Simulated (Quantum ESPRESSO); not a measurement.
# Tuning the work function of Al(100), part 2 of 8

Wanted: work-function changes of Al(100) along a row of adsorbates.

Quantum ESPRESSO 7.5; plane-wave DFT, PBE, GBRV ultrasoft pseudopotentials.

So far. Step 2 (Relaxation with pw.x, clean face):  On the free atoms the largest force ends at 0.016 eV/Å.

### Step 3. Self-consistent run, clean face

Open boundaries by another road: assume_isolated = 'esm' with bc1, the slab centred on z = 0.

clean.esm.in

```
&control
  prefix = 'clean.esm'
  outdir = './out'
  pseudo_dir = './pseudo'
  calculation = 'scf'
  tprnfor = .true.
/
&system
  ibrav = 0
  nat = 5
  ntyp = 1
  ecutwfc = 40
  ecutrho = 200
  occupations = 'smearing'
  smearing = 'mv'
  degauss = 0.02
  assume_isolated = 'esm'
  esm_bc = 'bc1'
/
&electrons
  conv_thr = 1e-07
  mixing_beta = 0.4
  electron_maxstep = 120
  mixing_mode = 'local-TF'
/
ATOMIC_SPECIES
  Al  26.9815  al_pbe_v1.uspp.F.UPF
CELL_PARAMETERS angstrom
  2.86378246380552 0.00000000000000 0.00000000000000
  0.00000000000000 2.86378246380552 0.00000000000000
  0.00000000000000 0.00000000000000 24.10000000000000
ATOMIC_POSITIONS crystal
  Al  0.000000000000 0.000000000000 -0.168049784420
  Al  0.500000000000 0.500000000000 -0.084024889239
  Al  0.000000000000 0.000000000000 -0.000000005941
  Al  0.500000000000 0.500000000000 0.084024889239
  Al  0.000000000000 0.000000000000 0.168049784420
K_POINTS automatic
  8 8 1 0 0 0
```

On the command line:

```
> OMP_NUM_THREADS=1 mpirun -n 2 pw.x -nk 2 -in clean.esm.in > clean.esm.out
```

Output:

```text
[banner, memory and clock lines left out]
Program PWSCF v.7.5 starts
[citation notice left out]

[...]
Message from routine setup:
[...]
bravais-lattice index     =            0
     lattice parameter (alat)  =       5.4118  a.u.
     unit-cell volume          =    1333.8092 (a.u.)^3
     number of atoms/cell      =            5
     number of atomic types    =            1
     number of electrons       =        15.00
     number of Kohn-Sham states=           12
     kinetic-energy cutoff     =      40.0000  Ry
     charge density cutoff     =     200.0000  Ry
     scf convergence threshold =      1.0E-07
     mixing beta               =       0.4000
     number of iterations used =            8  local-TF  mixing
     Exchange-correlation= SLA  PW   PBE  PBE
                           (   1   4   3   4   0   0   0)

     Effective Screening Medium Method
     Boundary Conditions: Vacuum-Slab-Vacuum
     total charge in unit cell        =   0.0000
     grid points for fit at edges     =        4

[...]
PseudoPot. # 1 for Al read from file:
     ./pseudo/al_pbe_v1.uspp.F.UPF
     Pseudo is Ultrasoft + core correction, Zval =  3.0
     Generated by new atomic code, or converted to UPF format
     Using radial grid of  893 points,  3 beta functions with:
                l(1) =   0
                l(2) =   1
                l(3) =   2
     Q(r) pseudized with  8 coefficients,  rinner =    0.900   0.900   0.900
                                                       0.900   0.900

     atomic species   valence    mass     pseudopotential
     Al                3.00    26.98150     Al( 1.00)

     16 Sym. Ops., with inversion, found

[...]
number of k points=    15  Marzari-Vanderbilt smearing, width (Ry)=  0.0200
[...]
Dense  grid:    63653 G-vectors     FFT dimensions: (  25,  25, 216)

     Smooth grid:    45579 G-vectors     FFT dimensions: (  24,  24, 192)

     Initial potential from superposition of free atoms

     starting charge      14.9877, renormalised to      15.0000

     negative rho (up, down):  1.646E-04 0.000E+00
     Starting wfcs are   20 randomized atomic wfcs

     per-process dynamical memory:    47.1 Mb

     Self-consistent Calculation

     iteration #  1     ecut=    40.00 Ry     beta= 0.40
     Davidson diagonalization with overlap
     ethr =  1.00E-02,  avg # of iterations =  5.0

     negative rho (up, down):  4.582E-06 0.000E+00

     total energy              =     -33.34496084 Ry
     estimated scf accuracy    <       0.20404471 Ry

     iteration #  2     ecut=    40.00 Ry     beta= 0.40
[...]
negative rho (up, down):  7.714E-08 0.000E+00

[...]
total energy              =     -33.45987932 Ry
     estimated scf accuracy    <       0.19590648 Ry

     iteration #  3     ecut=    40.00 Ry     beta= 0.40
[...]
total energy              =     -33.44411376 Ry
     estimated scf accuracy    <       0.12914817 Ry

     iteration #  4     ecut=    40.00 Ry     beta= 0.40
[...]
negative rho (up, down):  2.801E-06 0.000E+00

[...]
total energy              =     -33.45365117 Ry
     estimated scf accuracy    <       0.01123819 Ry

     iteration #  5     ecut=    40.00 Ry     beta= 0.40
[...]
c_bands:  1 eigenvalues not converged
[...]
negative rho (up, down):  9.051E-06 0.000E+00

[...]
total energy              =     -33.46648569 Ry
     estimated scf accuracy    <       0.00595717 Ry

     iteration #  6     ecut=    40.00 Ry     beta= 0.40
[...]
c_bands:  1 eigenvalues not converged
[...]
negative rho (up, down):  1.321E-05 0.000E+00

[...]
total energy              =     -33.46716384 Ry
     estimated scf accuracy    <       0.00762320 Ry

[...]
iteration # 18     ecut=    40.00 Ry     beta= 0.40
[...]
negative rho (up, down):  2.045E-04 0.000E+00

[...]
total energy              =     -33.46746100 Ry
     estimated scf accuracy    <       0.00000014 Ry

     iteration # 19     ecut=    40.00 Ry     beta= 0.40
[...]
negative rho (up, down):  2.103E-04 0.000E+00

[...]
total energy              =     -33.46745956 Ry
     estimated scf accuracy    <       0.00000013 Ry

     iteration # 20     ecut=    40.00 Ry     beta= 0.40
[...]
negative rho (up, down):  2.058E-04 0.000E+00

[...]
total energy              =     -33.46745996 Ry
     estimated scf accuracy    <       0.00000014 Ry

     iteration # 21     ecut=    40.00 Ry     beta= 0.40
[...]
negative rho (up, down):  2.052E-04 0.000E+00

[...]
End of self-consistent calculation

          k = 0.0000 0.0000 0.0000 (  5779 PWs)   bands (ev):

   -15.0678 -14.1572 -12.6508 -10.6867  -8.2214  -6.3692  -3.2542  -1.1975
    -0.3699   0.6700   1.5487   1.5489

          k = 0.0000 0.1250 0.0000 (  5755 PWs)   bands (ev):

   -14.7862 -13.8770 -12.3727 -10.4114  -7.9486  -6.1061  -3.0106  -1.8840
    -1.1484  -0.8527   0.3221   1.7904

[...]
the Fermi energy is    -4.1980 ev

!    total energy              =     -33.46745913 Ry
     estimated scf accuracy    <       0.00000008 Ry
     smearing contrib. (-TS)   =      -0.00227035 Ry
     internal energy E=F+TS    =     -33.46518877 Ry

     The total energy is F=E-TS. E is the sum of the following terms:
     one-electron contribution =     631.02232967 Ry
     hartree contribution      =    -314.72532164 Ry
     xc contribution           =     -21.23369498 Ry
     ewald contribution        =    -328.52850183 Ry

     convergence has been achieved in  21 iterations

     negative rho (up, down):  2.052E-04 0.000E+00

     Forces acting on atoms (cartesian axes, Ry/au):

     atom    1 type  1   force =     0.00000000    0.00000000   -0.00036177
     atom    2 type  1   force =     0.00000000    0.00000000    0.00062695
     atom    3 type  1   force =     0.00000000    0.00000000    0.00000000
     atom    4 type  1   force =     0.00000000    0.00000000   -0.00062695
     atom    5 type  1   force =     0.00000000    0.00000000    0.00036177

     Total force =     0.001024     Total SCF correction =     0.000351
     SCF correction compared to forces is large: reduce conv_thr to get better values

[...]
```

Run time: 25 s. Hardware: 2 MPI ranks of Intel Xeon Platinum 8375C at 2.90GHz (Ice Lake), shared host; peak memory 0.24 GiB.

This step gave:

* Fermi energy: -4.198 eV
* vacuum line at the lower end of the cell, over the Fermi level: 4.198 eV
* vacuum line at the upper end of the cell, over the Fermi level: 4.198 eV

The potential energy, planar mean oscillates, so the rows of the table below give means over windows of 2.01 Å about each position, cut where the curve ends. Its maxima inside the range that stand out by 2 % of the span (Å: eV): -3.0: -2.07, -1.0: -2.07, 1.0: -2.07, 3.0: -2.07. Its minima: -4.0: -11.9, -2.0: -12.1, 0.0: -12.0, 2.0: -12.1, 4.0: -11.9.

Electrostatic potential energy of an electron; zero at the Fermi level. Potential energy, planar mean against z; means over each step:

| z (Å) | potential energy, planar mean (eV) |
| --- | --- |
| -11.05 | 4.20 |
| -9.04 | 4.20 |
| -7.03 | 4.13 |
| -5.02 | -1.97 |
| -3.01 | -6.77 |
| -1.00 | -6.78 |
| 1.01 | -6.78 |
| 3.02 | -6.77 |
| 5.03 | -1.81 |
| 7.04 | 4.13 |
| 9.05 | 4.20 |
| 11.06 | 4.20 |

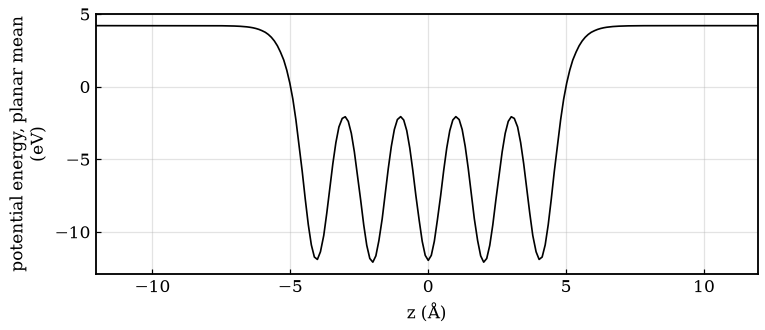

Potential energy, planar mean against z.

The vacuum levels are read from the outermost 0.7 Å of the cell on either side.

The run needed 21 iterations to bring the estimated error under 1e-07 Ry; the largest force on any atom, held or free, is 0.02 eV/Å.

Inside the slab this potential holds the local part of the pseudopotentials, which can be repulsive at the nuclei; only its value in the vacuum has a meaning of its own.

### Step 4. Projections on atomic orbitals, clean face

Projections on atomic orbitals tell which layers and orbitals hold the states near the zero of energy.

clean.pdos.in

```
&projwfc
  prefix = 'clean.esm'
  outdir = './out'
  filpdos = 'clean.pdos'
  Emin = -12.198
  Emax = -0.198
  DeltaE = 0.1
  ngauss = 0
  degauss = 0.01
/
```

On the command line:

```
> OMP_NUM_THREADS=1 mpirun -n 2 projwfc.x -in clean.pdos.in > clean.pdos.out
```

Output:

```text
[banner, memory and clock lines left out]
Program PROJWFC v.7.5 starts

          URL

     ./out/clean.esm.save/

     IMPORTANT: XC functional enforced from input :
     Exchange-correlation= PBE
                           (   1   4   3   4   0   0   0)
     Any further DFT definition will be discarded
     Please, verify this is what you really want

     negative rho (up, down):  2.052E-04 0.000E+00

     Gaussian broadening (read from input): ngauss,degauss=   0    0.010000

     Calling projwave ....

  Problem Sizes
  natomwfc =           20
  nbnd     =           12
  nkstot   =           15
  npwx     =         2917
  nkb      =           45

     Atomic states used for projection
     (read from pseudopotential files):

     state #   1: atom   1 (Al ), wfc  1 (l=0 m= 1)
     state #   2: atom   1 (Al ), wfc  2 (l=1 m= 1)
     state #   3: atom   1 (Al ), wfc  2 (l=1 m= 2)
     state #   4: atom   1 (Al ), wfc  2 (l=1 m= 3)
     state #   5: atom   2 (Al ), wfc  1 (l=0 m= 1)
     state #   6: atom   2 (Al ), wfc  2 (l=1 m= 1)
     state #   7: atom   2 (Al ), wfc  2 (l=1 m= 2)
     state #   8: atom   2 (Al ), wfc  2 (l=1 m= 3)
     state #   9: atom   3 (Al ), wfc  1 (l=0 m= 1)
     state #  10: atom   3 (Al ), wfc  2 (l=1 m= 1)
     state #  11: atom   3 (Al ), wfc  2 (l=1 m= 2)
     state #  12: atom   3 (Al ), wfc  2 (l=1 m= 3)
     state #  13: atom   4 (Al ), wfc  1 (l=0 m= 1)
     state #  14: atom   4 (Al ), wfc  2 (l=1 m= 1)
     state #  15: atom   4 (Al ), wfc  2 (l=1 m= 2)
     state #  16: atom   4 (Al ), wfc  2 (l=1 m= 3)
     state #  17: atom   5 (Al ), wfc  1 (l=0 m= 1)
     state #  18: atom   5 (Al ), wfc  2 (l=1 m= 1)
     state #  19: atom   5 (Al ), wfc  2 (l=1 m= 2)
     state #  20: atom   5 (Al ), wfc  2 (l=1 m= 3)

[... projections of each state ...]
Lowdin Charges:

     Atom #   1: total charge =   2.9538, s =  1.0860,
     Atom #   1: total charge =   2.9538, p =  1.8678, pz=  0.5840, px=  0.6419, py=  0.6419,
     Atom #   2: total charge =   2.9408, s =  0.9167,
     Atom #   2: total charge =   2.9408, p =  2.0241, pz=  0.6680, px=  0.6781, py=  0.6781,
     Atom #   3: total charge =   2.9859, s =  0.9495,
     Atom #   3: total charge =   2.9859, p =  2.0365, pz=  0.6544, px=  0.6910, py=  0.6910,
     Atom #   4: total charge =   2.9408, s =  0.9167,
     Atom #   4: total charge =   2.9408, p =  2.0241, pz=  0.6680, px=  0.6781, py=  0.6781,
     Atom #   5: total charge =   2.9538, s =  1.0860,
     Atom #   5: total charge =   2.9538, p =  1.8678, pz=  0.5840, px=  0.6419, py=  0.6419,
     Spilling Parameter:   0.0150

Note: The following floating-point exceptions are signalling: IEEE_DIVIDE_BY_ZERO IEEE_UNDERFLOW_FLAG IEEE_DENORMAL
Note: The following floating-point exceptions are signalling: IEEE_DIVIDE_BY_ZERO IEEE_UNDERFLOW_FLAG IEEE_DENORMAL
```

Wall time 1.2 s (2 MPI ranks); peak memory 0.09 GiB; 2 s of CPU time.

This step gave:

| Quantity | Value |
| --- | --- |
| spilling of the projection | 0.015 |

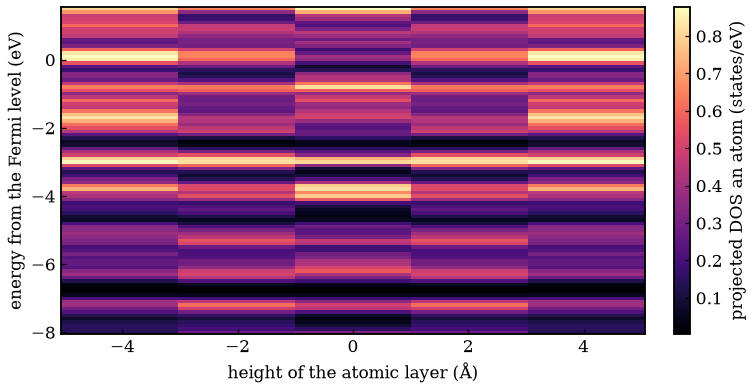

Projected DOS an atom over height of the atomic layer and energy from the Fermi level. Columns are the atomic layers from the bottom up.

The atomic orbitals miss 1.5 % of the occupied states; for empty states the projections can miss much more.

(Part 2 of 8 ends here.)

[Logs are printed without paths, hosts, clocks, repeated set-up lines and the standing remarks that a program may print on its own settings, such as how far it seeks lower states.]

[Hosts, paths, dates, database ids (printed as entryN), source tags and the programs' standing remarks are cut or masked in the printed files.]

[Maps of the electrostatic potential energy from the unnamed code leave out the sawtooth potential of an applied field or a dipole correction, so their vacuum need not be flat; planar profiles and work functions include it.]
